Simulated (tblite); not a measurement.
# GFN2-xTB run of C2HClFN (SMILES FC1=C(Cl)N1)

What is the vertical ionisation energy of C2HClFN at GFN2-xTB? Input form: an ASE script.

The calculation is run with tblite 0.8.0.

30 further runs of the same task are left out: 30 set aside as unsound or not needed.

**1. Starting point**

C2HClFN has 6 atoms, charge 0, and is taken as a singlet. SMILES: `FC1=C(Cl)N1`. The coordinates come from a GFN2-xTB relaxation.

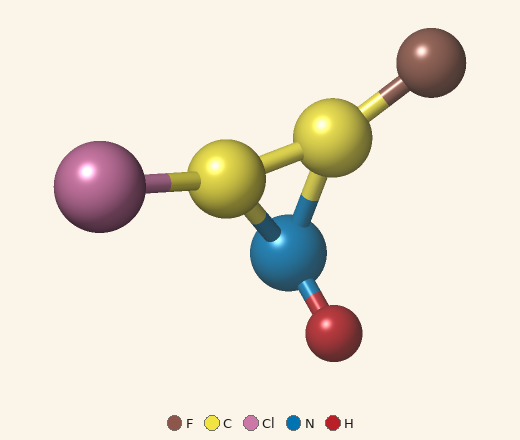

Viewed from a chosen angle; fluorine brown, carbon yellow, chlorine pink, nitrogen blue, hydrogen red.

**2. Energy and forces at GFN2-xTB**

File script.py:

```python
"""GFN2-xTB energy and gradient with ASE"""
import json
import numpy as np
from ase import Atoms
from ase.units import Bohr
from tblite.ase import TBLite
from ase.units import Debye

mol = Atoms(["F", "C", "C", "Cl", "N", "H"], positions=Bohr * np.array([
    [0.145528, 0.387980, 3.864301],
    [-0.054103, 0.380005, 1.408243],
    [-1.131398, -0.225822, -0.683023],
    [-3.264974, -1.477067, -2.599564],
    [1.426252, 1.089692, -0.814869],
    [2.878695, -0.154769, -1.175107],
]))
start = mol.get_positions()

mol.calc = TBLite(method="GFN2-xTB", accuracy=0.1, spin_polarization=1.0, verbosity=0)
print(f"Energy: {mol.get_potential_energy():.6f} eV")
print(f"Dipole: {np.linalg.norm(mol.get_dipole_moment()) / Debye:.4f} D")
print("Charges:", np.round(mol.get_charges(), 4))
print("Forces (eV/angstrom):")
for a, F in zip(mol, mol.get_forces()):
    print(f"{a.symbol:<2} {F[0]:11.6f} {F[1]:11.6f} {F[2]:11.6f}")
json.dump(dict(energy=mol.get_potential_energy(), forces=mol.get_forces().tolist(), dipole=mol.get_dipole_moment().tolist(), charges=mol.get_charges().tolist(),
               symbols=mol.get_chemical_symbols(), start=start.tolist(), final=mol.positions.tolist()), open("results.json", "w"))
```

The run is started by

```
python script.py
```

Standard output:

```text
Energy: -458.774108 eV
Dipole: 1.8374 D
Charges: [-0.1424  0.2265  0.1096 -0.0454 -0.2927  0.1444]
Forces (eV/angstrom):
F     0.006590   -0.001771    0.006259
C    -0.008981    0.006591    0.007154
C    -0.025989   -0.002309   -0.011908
Cl    0.004900    0.002486    0.003783
N     0.017133   -0.024761   -0.006880
H     0.006347    0.019764    0.001591
```

It took 0.2 s on 1 thread of Intel Xeon at 2.70GHz, shared host.

**3. The doublet cation at the same level**

File job.py:

```python
import json
import numpy as np
from ase import Atoms
from tblite.ase import TBLite
from ase.units import Debye

molecule = Atoms(
    symbols=["F", "C", "C", "Cl", "N", "H"],
    positions=[
        [0.077010, 0.205310, 2.044900],
        [-0.028630, 0.201090, 0.745210],
        [-0.598710, -0.119500, -0.361440],
        [-1.727750, -0.781630, -1.375630],
        [0.754740, 0.576640, -0.431210],
        [1.523340, -0.081900, -0.621840],
    ],
)
start = molecule.get_positions()

molecule.calc = TBLite(
    method="GFN2-xTB",
    charge=1,
    multiplicity=2,
    accuracy=0.1,
    spin_polarization=1.0,
)
print(f"E: {molecule.get_potential_energy():.6f} eV")
print(f"Dipole: {np.linalg.norm(molecule.get_dipole_moment()) / Debye:.4f} D")
print("Charges:", np.round(molecule.get_charges(), 4))
print("Forces (eV/angstrom):")
for a, F in zip(molecule, molecule.get_forces()):
    print(f"{a.symbol:<2} {F[0]:11.6f} {F[1]:11.6f} {F[2]:11.6f}")
json.dump(dict(energy=molecule.get_potential_energy(), forces=molecule.get_forces().tolist(), dipole=molecule.get_dipole_moment().tolist(), charges=molecule.get_charges().tolist(),
               symbols=molecule.get_chemical_symbols(), start=start.tolist(), final=molecule.positions.tolist()), open("results.json", "w"))
```

The run is started by

```
python job.py
```

Standard output:

```text
------------------------------------------------------------
  cycle        total energy    energy error   density error
------------------------------------------------------------
      1     -16.20449869524  -1.6327005E+01   1.9177165E-01
      2     -16.30534983618  -1.0085114E-01   1.1079490E-01
      3     -16.34255757821  -3.7207742E-02   5.4261480E-02
      4     -16.34392673246  -1.3691542E-03   2.2526936E-02
      5     -16.34567914192  -1.7524095E-03   8.6645606E-03
      6     -16.34585305129  -1.7390937E-04   6.9833628E-03
      7     -16.34602723932  -1.7418802E-04   3.9198764E-03
      8     -16.34610590901  -7.8669691E-05   2.3325976E-03
      9     -16.34613348648  -2.7577471E-05   1.5211355E-03
     10     -16.34613960801  -6.1215277E-06   5.5851448E-04
     11     -16.34614005284  -4.4483116E-07   2.2102705E-04
     12     -16.34614021537  -1.6252835E-07   9.1400635E-05
     13     -16.34614023494  -1.9569988E-08   1.9926963E-05
     14     -16.34614023585  -9.1586827E-10   8.4538233E-06
     15     -16.34614023607  -2.1448798E-10   4.8408601E-06
     16     -16.34614023614  -6.7885253E-11   9.9616981E-07
------------------------------------------------------------

 total:                                   0.007 sec
E: -444.801132 eV
Dipole: 3.9022 D
Charges: [ 0.0138  0.307   0.1731  0.2825 -0.0652  0.2888]
Forces (eV/angstrom):
F    -0.101714    0.083192   -2.009760
C     2.302977    1.460049    3.342334
C    -1.306666   -0.462502   -3.583331
Cl    0.827238    0.542376    0.730391
N    -2.116063   -2.429633    1.872472
H     0.394229    0.806518   -0.352105
```

It took 0.22 s on 1 thread of Intel Xeon at 2.70GHz, shared host.

**4. Outcome**

At GFN2-xTB:

```
                                          quantity         value
                     singlet C2HClFN: total energy  -16.85964 Eh
                    singlet C2HClFN: dipole moment        1.84 D
         singlet C2HClFN: largest force on an atom    0.031 eV/Å
                      doublet cation: total energy  -16.34614 Eh
          doublet cation: largest force on an atom    4.314 eV/Å
vertical ionisation energy (to the doublet cation)     13.973 eV
```

Removing an electron at fixed nuclei costs 13.97 eV (1348 kJ/mol). No empirical shift is applied, and without it xTB methods put this difference several eV too high.
